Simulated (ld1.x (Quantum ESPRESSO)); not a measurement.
# Pseudopotential generation for As: PAW, PBEsol

Task: generate the file, and judge it by its errors in other configurations, its logarithmic derivatives, its ghosts and its cutoff.

Program: ld1.x (Quantum ESPRESSO) 7.5. Reference atom: PBEsol, scalar-relativistic, spherical and spin-unpolarised. All values are calculated.

### Step 1. Starting point

The settings as typed:

| Item | Value |
| --- | --- |
| element | arsenic (As, Z = 33) |
| type | PAW |
| frozen core | [Ar] |
| valence charge | 15 |
| reference configuration | 3d10 4s1 4p4 |
| partial waves | 4s (bound): rcut 1.55, rcutus 1.65 bohr; 4s channel at -0.1 Ry: rcut 1.55, rcutus 1.65 bohr; 4p (bound): rcut 1.50, rcutus 1.75 bohr; 4p channel at 2.25 Ry: rcut 1.50, rcutus 1.75 bohr; 3d (bound): rcut 0.70, rcutus 0.75 bohr; 3d channel at -2.8 Ry: rcut 0.70, rcutus 0.75 bohr; 4f channel at 0.15 Ry: rcut 1.00, rcutus 1.35 bohr; 4f channel at 2.4 Ry: rcut 1.00, rcutus 1.35 bohr |
| local potential | all-electron potential smoothed inside 0.75 bohr (lloc = -2) |
| core correction | Bessel-smoothed model core, default radius (core density twice the valence density) |
| augmentation charge | BESSEL, radius 0.55 bohr |

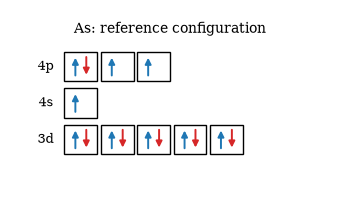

The outer shells as boxes. The arrows follow Hund's rule for the drawing; the calculation itself is spin-unpolarised.

The nodes and maxima of the atom's own shells, from an earlier all-electron run, set the scale for the radii.

All-electron outer shells of the reference configuration (PBEsol, scalar-relativistic, ld1.x):

| shell | level (eV) | outermost node (bohr) | outermost maximum (bohr) |
| --- | --- | --- | --- |
| 3s | -191.61 | 0.25 | 0.52 |
| 3p | -135.16 | 0.22 | 0.52 |
| 3d | -42.29 | – | 0.47 |
| 4s | -15.38 | 0.73 | 1.61 |
| 4p | -5.84 | 0.78 | 1.95 |

### Step 2. The generation run

As.in

```
 &input
   title='As', zed=33., rel=1, dft='PBESOL', iswitch=3,
   config='[Ar] 3d10 4s1 4p4 4f-2',
   nld=4, rlderiv=1.90, eminld=-5.0, emaxld=5.0, deld=0.02
 /
 &inputp
   pseudotype=3, lpaw=.true., tm=.true., lloc=-2, rcloc=0.75,
   nlcc=.true., new_core_ps=.true.,
   which_augfun='BESSEL', rmatch_augfun=0.55,
   file_pseudopw='As.UPF', file_wfcaegen='ae.wfc', file_wfcncgen='nc.wfc', file_beta='beta', file_chi='chi', file_wfcusgen='us.wfc'
 /
8
4S  1  0   1.00   0.00  1.55  1.65  0.0
4S  1  0   0.00  -0.10  1.55  1.65  0.0
4P  2  1   4.00   0.00  1.50  1.75  0.0
4P  2  1   0.00   2.25  1.50  1.75  0.0
3D  3  2  10.00   0.00  0.70  0.75  0.0
3D  3  2   0.00  -2.80  0.70  0.75  0.0
4F  4  3  -2.00   0.15  1.00  1.35  0.0
4F  4  3  -2.00   2.40  1.00  1.35  0.0
 &test
   configts(1)='3d10 4s1 4p4'
 /
```

The run is started by

```console
$ ld1.x < As.in > As.out
```

The output, As.out (without the banner and most projector matrices):

```text
     Program LD1 v.7.5
     --------------------------- All-electron run ----------------------------

     As
     scalar relativistic calculation

     atomic number is 33.00
     dft =PBESOL   lsd =0 sic =0 latt =0  beta=0.20 tr2=1.0E-14
     Exchange-correlation= PBESOL
                           (   1   4  10   8   0   0   0)
     mesh =1209 r(mesh) =  99.83237 a.u. xmin = -7.00 dx = 0.01250
     1 Ry =  13.60569312 eV, c = 137.03599908

     n l     nl                  e(Ry)          e(Ha)          e(eV)
     1 0     1S 1( 2.00)      -860.7993      -430.3997    -11711.7712
     2 0     2S 1( 2.00)      -109.3090       -54.6545     -1487.2244
     2 1     2P 1( 6.00)       -95.8904       -47.9452     -1304.6560
     3 0     3S 1( 2.00)       -14.0829        -7.0414      -191.6075
     3 1     3P 1( 6.00)        -9.9341        -4.9671      -135.1608
     3 2     3D 1(10.00)        -3.1085        -1.5543       -42.2939
     4 0     4S 1( 1.00)        -1.1304        -0.5652       -15.3805
     4 1     4P 1( 4.00)        -0.4292        -0.2146        -5.8400

     final scf error:  2.0E-15 reached in  29 iterations

     Etot =   -4517.722472 Ry,   -2258.861236 Ha,  -61466.745572 eV

     Ekin =    4604.243068 Ry,    2302.121534 Ha,   62643.918248 eV
     Encl =  -10889.670825 Ry,   -5444.835413 Ha, -148161.519456 eV
     Eh   =    1931.552959 Ry,     965.776479 Ha,   26280.116811 eV
     Exc  =    -163.847674 Ry,     -81.923837 Ha,   -2229.261175 eV

     normalization and overlap integrals

     s(1S/1S) =  1.000000  <r> =   0.0455  <r2> =    0.0028  r(max) =   0.0299
     s(2S/2S) =  1.000000  <r> =   0.2029  <r2> =    0.0485  r(max) =   0.1701
     s(2P/2P) =  1.000000  <r> =   0.1773  <r2> =    0.0385  r(max) =   0.1358
     s(3S/3S) =  1.000000  <r> =   0.5987  <r2> =    0.4131  r(max) =   0.5239
     s(3P/3P) =  1.000000  <r> =   0.6174  <r2> =    0.4480  r(max) =   0.5239
     s(3D/3D) =  1.000000  <r> =   0.6770  <r2> =    0.5793  r(max) =   0.4740
     s(4S/4S) =  1.000000  <r> =   1.9158  <r2> =    4.2254  r(max) =   1.6136
     s(4P/4P) =  1.000000  <r> =   2.4777  <r2> =    7.2537  r(max) =   1.9464

     ------------------------ End of All-electron run ------------------------

     --------------------- Generating PAW atomic setup --------------------

      Generating local potential from pseudized AE potential:
      Matching radius rcloc =   0.7500
      Enforcing V''(0)=0 (lloc=-2)

      Local pseudo, rcloc= 0.743 Estimated cut-off energy=    56.41 Ry

      Computing core charge for nlcc:

       r > 0.28 : true rho core
      Core charge pseudized with two Bessel functions
      Integrated core pseudo-charge :  15.13
      Wfc-us  4S rcutus= 1.654  Estimated cut-off energy=    16.41 Ry
      Wfc-us  4S rcutus= 1.654  Estimated cut-off energy=    18.10 Ry
      Wfc-us  4P rcutus= 1.739  Estimated cut-off energy=    24.21 Ry
      Wfc-us  4P rcutus= 1.739  Estimated cut-off energy=    29.36 Ry
      Wfc-us  3D rcutus= 0.743  Estimated cut-off energy=   207.33 Ry
      Wfc-us  3D rcutus= 0.743  Estimated cut-off energy=   208.55 Ry
      Wfc-us  4F rcutus= 1.355  Estimated cut-off energy=    76.17 Ry
      Wfc-us  4F rcutus= 1.355  Estimated cut-off energy=    78.01 Ry

     Required augmentation: BESSEL   radius:    0.550000
     Suggested rho cutoff for augmentation: 509.71 Ry

     Estimated PAW energy = -352.550467 Ryd

     The PAW screened D coefficients
     2.69704     2.35909     0.00000     0.00000     0.00000     0.00000
     0.00000     0.00000
     2.35909     2.06560     0.00000     0.00000     0.00000     0.00000
     0.00000     0.00000
     0.00000     0.00000     0.67670     0.89699     0.00000     0.00000
     0.00000     0.00000
     0.00000     0.00000     0.89699     1.20357     0.00000     0.00000
     0.00000     0.00000
     0.00000     0.00000     0.00000     0.00000    -7.19614    -4.43486
     0.00000     0.00000
     0.00000     0.00000     0.00000     0.00000    -4.43486    -2.73325
     0.00000     0.00000
     0.00000     0.00000     0.00000     0.00000     0.00000     0.00000
    -0.03547    -0.03346
     0.00000     0.00000     0.00000     0.00000     0.00000     0.00000
    -0.03346    -0.03068

     The PAW descreened D coefficients (US)
    -2.09394    -1.84383     0.00000     0.00000     0.00000     0.00000
     0.00000     0.00000
    -1.84383    -1.62121     0.00000     0.00000     0.00000     0.00000
     0.00000     0.00000
     0.00000     0.00000    -0.67337    -0.98912     0.00000     0.00000
     0.00000     0.00000
     0.00000     0.00000    -0.98912    -1.40026     0.00000     0.00000
     0.00000     0.00000
     0.00000     0.00000     0.00000     0.00000    -1.40513    -0.82495
     0.00000     0.00000
     0.00000     0.00000     0.00000     0.00000    -0.82495    -0.48317
     0.00000     0.00000
     0.00000     0.00000     0.00000     0.00000     0.00000     0.00000
    -0.15417    -0.11385
     0.00000     0.00000     0.00000     0.00000     0.00000     0.00000
    -0.11385    -0.06179

     ------------------- End of pseudopotential generation -------------------

     [... the all-electron block is printed once more ...]


     Computing logarithmic derivative in   1.91030
     Computing logarithmic derivative in   1.91030
     Computing the partial wave expansion
     R is outside the sphere for l=    0 j= 0.00
     R is outside the sphere for l=    0 j= 0.00
     R is outside the sphere for l=    1 j= 0.00
     R is outside the sphere for l=    1 j= 0.00
     R is outside the sphere for l=    2 j= 0.00
     R is outside the sphere for l=    2 j= 0.00
     R is outside the sphere for l=    3 j= 0.00
     R is outside the sphere for l=    3 j= 0.00

     ---------------------- Testing the pseudopotential ----------------------

     As
     scalar relativistic calculation

     atomic number is 33.00   valence charge is 15.00
     dft = SLA  PW   PSX  PSC   lsd =0 sic =0 latt =0  beta=0.20 tr2=1.0E-14
     mesh =1209 r(mesh) =  99.83237 xmin = -7.00 dx = 0.01250

     n l     nl             e AE (Ry)        e PS (Ry)    De AE-PS (Ry)
     3 2     3D   1(10.00)       -3.10854       -3.11879        0.01025  !
     1 0     4S   1( 1.00)       -1.13045       -1.13128        0.00083
     2 1     4P   1( 4.00)       -0.42923       -0.42964        0.00041

     eps = 2.4E-15  iter = 15

     Etot =   -4517.722472 Ry,   -2258.861236 Ha,  -61466.745572 eV
     Etotps =  -352.605276 Ry,    -176.302638 Ha,   -4797.439182 eV

     Ekin =     362.029106 Ry,     181.014553 Ha,    4925.656919 eV
     Encl =    -747.678919 Ry,    -373.839459 Ha,  -10172.689923 eV
     Ehrt =     196.868795 Ry,      98.434398 Ha,    2678.536411 eV
     Ecxc =    -163.824259 Ry,     -81.912129 Ha,   -2228.942589 eV
     (Ecc =     -69.485273 Ry,     -34.742636 Ha,    -945.395297 eV)

     ---------------------- End of pseudopotential test ----------------------
```

Run time: 2.5 s. Hardware: 1 thread of Neoverse-V1, shared host. (Generation and the later configuration tests together.)

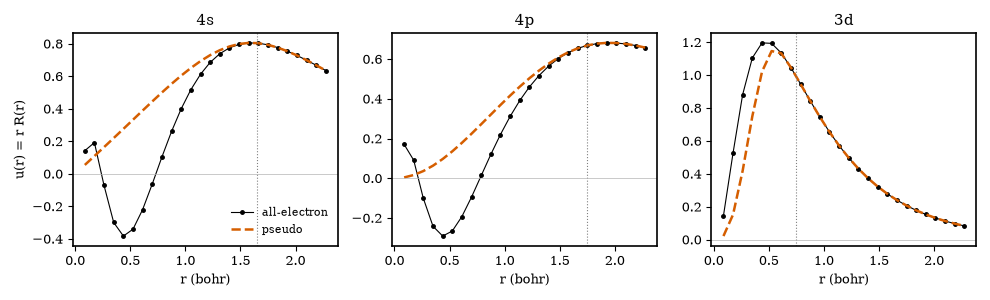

Bound waves of the atom and their pseudo partners (4s, 4p, 3d), with the matching radii dotted. The curves join 26 sampled radii, too few to resolve the innermost nodes.

(Part 1 of 2 ends here.)
